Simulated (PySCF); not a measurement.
# CH$_{3}$ClSi: frequency calculation (part 2 of 2)

The same run, continued: CH$_{3}$ClSi, multiplicity 3, SMILES [SiH3][C]Cl; HF/6-31G**, UHF, dispersion D3(0) (PySCF 2.14.0). The geometry was optimised with HF/6-31G** symmetrised.

Geometry of the input (Å):
```
Si -0.3085  1.5637  -0.6834
C  -0.5578  -0.1174  0.0733
Cl 0.4550  -1.3693  0.5914
H  0.3976  1.4333  -1.9713
H  -1.6434  2.1476  -0.8901
H  0.4842  2.4108  0.2280
```

## Output, continued
```
   1 Si    -0.308484000000   1.563674000000  -0.683430000000 AA   -0.582950273810   2.954915608103  -1.291495525311 Bohr
   2 C     -0.557827000000  -0.117368000000   0.073282000000 AA   -1.054140254888  -0.221793375788   0.138482909860 Bohr
   3 Cl     0.455012000000  -1.369310000000   0.591452291772 AA    0.859848063391  -2.587620879628   1.117682847196 Bohr
   4 H      0.397551000000   1.433288000000  -1.971299000000 AA    0.751262510547   2.708521777626  -3.725215219629 Bohr
   5 H     -1.643436000000   2.147572000000  -0.890122000000 AA   -3.105643943251   4.058322912784  -1.682086797450 Bohr
   6 H      0.484183000000   2.410797000000   0.228047000000 AA    0.914973264170   4.555746071923   0.430946373529 Bohr
New geometry
   1 Si    -0.308484000000   1.563674000000  -0.683430000000 AA   -0.582950273810   2.954915608103  -1.291495525311 Bohr
   2 C     -0.557827000000  -0.117368000000   0.073282000000 AA   -1.054140254888  -0.221793375788   0.138482909860 Bohr
   3 Cl     0.455012000000  -1.369310000000   0.591441708228 AA    0.859848063391  -2.587620879628   1.117662847196 Bohr
   4 H      0.397551000000   1.433288000000  -1.971299000000 AA    0.751262510547   2.708521777626  -3.725215219629 Bohr
   5 H     -1.643436000000   2.147572000000  -0.890122000000 AA   -3.105643943251   4.058322912784  -1.682086797450 Bohr
   6 H      0.484183000000   2.410797000000   0.228047000000 AA    0.914973264170   4.555746071923   0.430946373529 Bohr
New geometry
   1 Si    -0.308484000000   1.563674000000  -0.683430000000 AA   -0.582950273810   2.954915608103  -1.291495525311 Bohr
   2 C     -0.557827000000  -0.117368000000   0.073282000000 AA   -1.054140254888  -0.221793375788   0.138482909860 Bohr
   3 Cl     0.455012000000  -1.369310000000   0.591447000000 AA    0.859848063391  -2.587620879628   1.117672847196 Bohr
   4 H      0.397556291772   1.433288000000  -1.971299000000 AA    0.751272510547   2.708521777626  -3.725215219629 Bohr
   5 H     -1.643436000000   2.147572000000  -0.890122000000 AA   -3.105643943251   4.058322912784  -1.682086797450 Bohr
   6 H      0.484183000000   2.410797000000   0.228047000000 AA    0.914973264170   4.555746071923   0.430946373529 Bohr
New geometry
   1 Si    -0.308484000000   1.563674000000  -0.683430000000 AA   -0.582950273810   2.954915608103  -1.291495525311 Bohr
   2 C     -0.557827000000  -0.117368000000   0.073282000000 AA   -1.054140254888  -0.221793375788   0.138482909860 Bohr
   3 Cl     0.455012000000  -1.369310000000   0.591447000000 AA    0.859848063391  -2.587620879628   1.117672847196 Bohr
   4 H      0.397545708228   1.433288000000  -1.971299000000 AA    0.751252510547   2.708521777626  -3.725215219629 Bohr
   5 H     -1.643436000000   2.147572000000  -0.890122000000 AA   -3.105643943251   4.058322912784  -1.682086797450 Bohr
   6 H      0.484183000000   2.410797000000   0.228047000000 AA    0.914973264170   4.555746071923   0.430946373529 Bohr
New geometry
   1 Si    -0.308484000000   1.563674000000  -0.683430000000 AA   -0.582950273810   2.954915608103  -1.291495525311 Bohr
   2 C     -0.557827000000  -0.117368000000   0.073282000000 AA   -1.054140254888  -0.221793375788   0.138482909860 Bohr
   3 Cl     0.455012000000  -1.369310000000   0.591447000000 AA    0.859848063391  -2.587620879628   1.117672847196 Bohr
   4 H      0.397551000000   1.433293291772  -1.971299000000 AA    0.751262510547   2.708531777626  -3.725215219629 Bohr
   5 H     -1.643436000000   2.147572000000  -0.890122000000 AA   -3.105643943251   4.058322912784  -1.682086797450 Bohr
   6 H      0.484183000000   2.410797000000   0.228047000000 AA    0.914973264170   4.555746071923   0.430946373529 Bohr
New geometry
   1 Si    -0.308484000000   1.563674000000  -0.683430000000 AA   -0.582950273810   2.954915608103  -1.291495525311 Bohr
   2 C     -0.557827000000  -0.117368000000   0.073282000000 AA   -1.054140254888  -0.221793375788   0.138482909860 Bohr
   3 Cl     0.455012000000  -1.369310000000   0.591447000000 AA    0.859848063391  -2.587620879628   1.117672847196 Bohr
   4 H      0.397551000000   1.433282708228  -1.971299000000 AA    0.751262510547   2.708511777626  -3.725215219629 Bohr
   5 H     -1.643436000000   2.147572000000  -0.890122000000 AA   -3.105643943251   4.058322912784  -1.682086797450 Bohr
   6 H      0.484183000000   2.410797000000   0.228047000000 AA    0.914973264170   4.555746071923   0.430946373529 Bohr
New geometry
   1 Si    -0.308484000000   1.563674000000  -0.683430000000 AA   -0.582950273810   2.954915608103  -1.291495525311 Bohr
   2 C     -0.557827000000  -0.117368000000   0.073282000000 AA   -1.054140254888  -0.221793375788   0.138482909860 Bohr
   3 Cl     0.455012000000  -1.369310000000   0.591447000000 AA    0.859848063391  -2.587620879628   1.117672847196 Bohr
   4 H      0.397551000000   1.433288000000  -1.971293708228 AA    0.751262510547   2.708521777626  -3.725205219629 Bohr
   5 H     -1.643436000000   2.147572000000  -0.890122000000 AA   -3.105643943251   4.058322912784  -1.682086797450 Bohr
   6 H      0.484183000000   2.410797000000   0.228047000000 AA    0.914973264170   4.555746071923   0.430946373529 Bohr
New geometry
   1 Si    -0.308484000000   1.563674000000  -0.683430000000 AA   -0.582950273810   2.954915608103  -1.291495525311 Bohr
   2 C     -0.557827000000  -0.117368000000   0.073282000000 AA   -1.054140254888  -0.221793375788   0.138482909860 Bohr
   3 Cl     0.455012000000  -1.369310000000   0.591447000000 AA    0.859848063391  -2.587620879628   1.117672847196 Bohr
   4 H      0.397551000000   1.433288000000  -1.971304291772 AA    0.751262510547   2.708521777626  -3.725225219629 Bohr
   5 H     -1.643436000000   2.147572000000  -0.890122000000 AA   -3.105643943251   4.058322912784  -1.682086797450 Bohr
   6 H      0.484183000000   2.410797000000   0.228047000000 AA    0.914973264170   4.555746071923   0.430946373529 Bohr
New geometry
   1 Si    -0.308484000000   1.563674000000  -0.683430000000 AA   -0.582950273810   2.954915608103  -1.291495525311 Bohr
   2 C     -0.557827000000  -0.117368000000   0.073282000000 AA   -1.054140254888  -0.221793375788   0.138482909860 Bohr
   3 Cl     0.455012000000  -1.369310000000   0.591447000000 AA    0.859848063391  -2.587620879628   1.117672847196 Bohr
   4 H      0.397551000000   1.433288000000  -1.971299000000 AA    0.751262510547   2.708521777626  -3.725215219629 Bohr
   5 H     -1.643430708228   2.147572000000  -0.890122000000 AA   -3.105633943251   4.058322912784  -1.682086797450 Bohr
   6 H      0.484183000000   2.410797000000   0.228047000000 AA    0.914973264170   4.555746071923   0.430946373529 Bohr
New geometry
   1 Si    -0.308484000000   1.563674000000  -0.683430000000 AA   -0.582950273810   2.954915608103  -1.291495525311 Bohr
   2 C     -0.557827000000  -0.117368000000   0.073282000000 AA   -1.054140254888  -0.221793375788   0.138482909860 Bohr
   3 Cl     0.455012000000  -1.369310000000   0.591447000000 AA    0.859848063391  -2.587620879628   1.117672847196 Bohr
   4 H      0.397551000000   1.433288000000  -1.971299000000 AA    0.751262510547   2.708521777626  -3.725215219629 Bohr
   5 H     -1.643441291772   2.147572000000  -0.890122000000 AA   -3.105653943251   4.058322912784  -1.682086797450 Bohr
   6 H      0.484183000000   2.410797000000   0.228047000000 AA    0.914973264170   4.555746071923   0.430946373529 Bohr
New geometry
   1 Si    -0.308484000000   1.563674000000  -0.683430000000 AA   -0.582950273810   2.954915608103  -1.291495525311 Bohr
   2 C     -0.557827000000  -0.117368000000   0.073282000000 AA   -1.054140254888  -0.221793375788   0.138482909860 Bohr
   3 Cl     0.455012000000  -1.369310000000   0.591447000000 AA    0.859848063391  -2.587620879628   1.117672847196 Bohr
   4 H      0.397551000000   1.433288000000  -1.971299000000 AA    0.751262510547   2.708521777626  -3.725215219629 Bohr
   5 H     -1.643436000000   2.147577291772  -0.890122000000 AA   -3.105643943251   4.058332912784  -1.682086797450 Bohr
   6 H      0.484183000000   2.410797000000   0.228047000000 AA    0.914973264170   4.555746071923   0.430946373529 Bohr
New geometry
   1 Si    -0.308484000000   1.563674000000  -0.683430000000 AA   -0.582950273810   2.954915608103  -1.291495525311 Bohr
   2 C     -0.557827000000  -0.117368000000   0.073282000000 AA   -1.054140254888  -0.221793375788   0.138482909860 Bohr
   3 Cl     0.455012000000  -1.369310000000   0.591447000000 AA    0.859848063391  -2.587620879628   1.117672847196 Bohr
   4 H      0.397551000000   1.433288000000  -1.971299000000 AA    0.751262510547   2.708521777626  -3.725215219629 Bohr
   5 H     -1.643436000000   2.147566708228  -0.890122000000 AA   -3.105643943251   4.058312912784  -1.682086797450 Bohr
   6 H      0.484183000000   2.410797000000   0.228047000000 AA    0.914973264170   4.555746071923   0.430946373529 Bohr
New geometry
   1 Si    -0.308484000000   1.563674000000  -0.683430000000 AA   -0.582950273810   2.954915608103  -1.291495525311 Bohr
   2 C     -0.557827000000  -0.117368000000   0.073282000000 AA   -1.054140254888  -0.221793375788   0.138482909860 Bohr
   3 Cl     0.455012000000  -1.369310000000   0.591447000000 AA    0.859848063391  -2.587620879628   1.117672847196 Bohr
   4 H      0.397551000000   1.433288000000  -1.971299000000 AA    0.751262510547   2.708521777626  -3.725215219629 Bohr
   5 H     -1.643436000000   2.147572000000  -0.890116708228 AA   -3.105643943251   4.058322912784  -1.682076797450 Bohr
   6 H      0.484183000000   2.410797000000   0.228047000000 AA    0.914973264170   4.555746071923   0.430946373529 Bohr
New geometry
   1 Si    -0.308484000000   1.563674000000  -0.683430000000 AA   -0.582950273810   2.954915608103  -1.291495525311 Bohr
   2 C     -0.557827000000  -0.117368000000   0.073282000000 AA   -1.054140254888  -0.221793375788   0.138482909860 Bohr
   3 Cl     0.455012000000  -1.369310000000   0.591447000000 AA    0.859848063391  -2.587620879628   1.117672847196 Bohr
   4 H      0.397551000000   1.433288000000  -1.971299000000 AA    0.751262510547   2.708521777626  -3.725215219629 Bohr
   5 H     -1.643436000000   2.147572000000  -0.890127291772 AA   -3.105643943251   4.058322912784  -1.682096797450 Bohr
   6 H      0.484183000000   2.410797000000   0.228047000000 AA    0.914973264170   4.555746071923   0.430946373529 Bohr
New geometry
   1 Si    -0.308484000000   1.563674000000  -0.683430000000 AA   -0.582950273810   2.954915608103  -1.291495525311 Bohr
   2 C     -0.557827000000  -0.117368000000   0.073282000000 AA   -1.054140254888  -0.221793375788   0.138482909860 Bohr
   3 Cl     0.455012000000  -1.369310000000   0.591447000000 AA    0.859848063391  -2.587620879628   1.117672847196 Bohr
   4 H      0.397551000000   1.433288000000  -1.971299000000 AA    0.751262510547   2.708521777626  -3.725215219629 Bohr
   5 H     -1.643436000000   2.147572000000  -0.890122000000 AA   -3.105643943251   4.058322912784  -1.682086797450 Bohr
   6 H      0.484188291772   2.410797000000   0.228047000000 AA    0.914983264170   4.555746071923   0.430946373529 Bohr
New geometry
   1 Si    -0.308484000000   1.563674000000  -0.683430000000 AA   -0.582950273810   2.954915608103  -1.291495525311 Bohr
   2 C     -0.557827000000  -0.117368000000   0.073282000000 AA   -1.054140254888  -0.221793375788   0.138482909860 Bohr
   3 Cl     0.455012000000  -1.369310000000   0.591447000000 AA    0.859848063391  -2.587620879628   1.117672847196 Bohr
   4 H      0.397551000000   1.433288000000  -1.971299000000 AA    0.751262510547   2.708521777626  -3.725215219629 Bohr
   5 H     -1.643436000000   2.147572000000  -0.890122000000 AA   -3.105643943251   4.058322912784  -1.682086797450 Bohr
   6 H      0.484177708228   2.410797000000   0.228047000000 AA    0.914963264170   4.555746071923   0.430946373529 Bohr
New geometry
   1 Si    -0.308484000000   1.563674000000  -0.683430000000 AA   -0.582950273810   2.954915608103  -1.291495525311 Bohr
   2 C     -0.557827000000  -0.117368000000   0.073282000000 AA   -1.054140254888  -0.221793375788   0.138482909860 Bohr
   3 Cl     0.455012000000  -1.369310000000   0.591447000000 AA    0.859848063391  -2.587620879628   1.117672847196 Bohr
   4 H      0.397551000000   1.433288000000  -1.971299000000 AA    0.751262510547   2.708521777626  -3.725215219629 Bohr
   5 H     -1.643436000000   2.147572000000  -0.890122000000 AA   -3.105643943251   4.058322912784  -1.682086797450 Bohr
   6 H      0.484183000000   2.410802291772   0.228047000000 AA    0.914973264170   4.555756071923   0.430946373529 Bohr
New geometry
   1 Si    -0.308484000000   1.563674000000  -0.683430000000 AA   -0.582950273810   2.954915608103  -1.291495525311 Bohr
   2 C     -0.557827000000  -0.117368000000   0.073282000000 AA   -1.054140254888  -0.221793375788   0.138482909860 Bohr
   3 Cl     0.455012000000  -1.369310000000   0.591447000000 AA    0.859848063391  -2.587620879628   1.117672847196 Bohr
   4 H      0.397551000000   1.433288000000  -1.971299000000 AA    0.751262510547   2.708521777626  -3.725215219629 Bohr
   5 H     -1.643436000000   2.147572000000  -0.890122000000 AA   -3.105643943251   4.058322912784  -1.682086797450 Bohr
   6 H      0.484183000000   2.410791708228   0.228047000000 AA    0.914973264170   4.555736071923   0.430946373529 Bohr
New geometry
   1 Si    -0.308484000000   1.563674000000  -0.683430000000 AA   -0.582950273810   2.954915608103  -1.291495525311 Bohr
   2 C     -0.557827000000  -0.117368000000   0.073282000000 AA   -1.054140254888  -0.221793375788   0.138482909860 Bohr
   3 Cl     0.455012000000  -1.369310000000   0.591447000000 AA    0.859848063391  -2.587620879628   1.117672847196 Bohr
   4 H      0.397551000000   1.433288000000  -1.971299000000 AA    0.751262510547   2.708521777626  -3.725215219629 Bohr
   5 H     -1.643436000000   2.147572000000  -0.890122000000 AA   -3.105643943251   4.058322912784  -1.682086797450 Bohr
   6 H      0.484183000000   2.410797000000   0.228052291772 AA    0.914973264170   4.555746071923   0.430956373529 Bohr
New geometry
   1 Si    -0.308484000000   1.563674000000  -0.683430000000 AA   -0.582950273810   2.954915608103  -1.291495525311 Bohr
   2 C     -0.557827000000  -0.117368000000   0.073282000000 AA   -1.054140254888  -0.221793375788   0.138482909860 Bohr
   3 Cl     0.455012000000  -1.369310000000   0.591447000000 AA    0.859848063391  -2.587620879628   1.117672847196 Bohr
   4 H      0.397551000000   1.433288000000  -1.971299000000 AA    0.751262510547   2.708521777626  -3.725215219629 Bohr
   5 H     -1.643436000000   2.147572000000  -0.890122000000 AA   -3.105643943251   4.058322912784  -1.682086797450 Bohr
   6 H      0.484183000000   2.410797000000   0.228041708228 AA    0.914973264170   4.555746071923   0.430936373529 Bohr
frequencies (1/cm) [  82.4  193.9  545.7  704.4  738.6 1028.3 1036.3 1048.2 1092.1 2364.8
 2373.7 2392.5]
temperature 298.1500 [K]
pressure 101325.00 [Pa]
Rotational constants [GHz] 48.99451 2.69234 2.62974
Symmetry number 1
Zero-point energy (ZPE) 0.03099 [Eh]   81351.279 [J/mol]
                           tot       elec      trans        rot        vib
Entropy [J/mol/K]       305.308      9.134    163.172    101.847     31.155
Cv [J/mol/K]             57.768      0.000     12.472     12.472     32.825
Cp [J/mol/K]             66.083      0.000     20.786     12.472     32.825
Internal energy [J/mol]                      3718.434   3718.434  86240.406
Internal energy [Eh]   -787.89205  -787.92773
Enthalpy [J/mol]                             6197.391   3718.434  86240.406
Enthalpy [Eh]          -787.89111
Gibbs free energy [J/mol]                  -42452.386 -26647.107  76951.470
Gibbs free energy [Eh] -787.92578
```

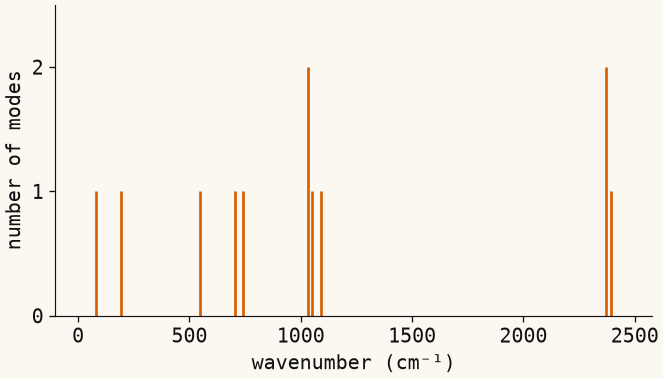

*Harmonic vibrational wavenumbers from the force constants; neighbouring modes closer than 11 cm⁻¹ are counted in one stick.*

12 modes from 82 to 2392 cm⁻¹, none imaginary.

## Summary

```tsv
quantity	value
outcome	converged
total energy	−787.927731 hartree
dispersion energy	−0.002964 hartree
basis functions	68
⟨S²⟩	2.023
zero-point energy	0.030985 hartree
dipole moment	1.31 D
wavenumbers, lowest and highest	82 and 2392 cm⁻¹
wall time	35 s
peak memory	0.16 GiB
```

## Notes

Also noted for this run: the logged alpha LUMO, the gap or both are in doubt.

Hardware used: one thread of Arm Neoverse V1. The host was shared with other jobs.
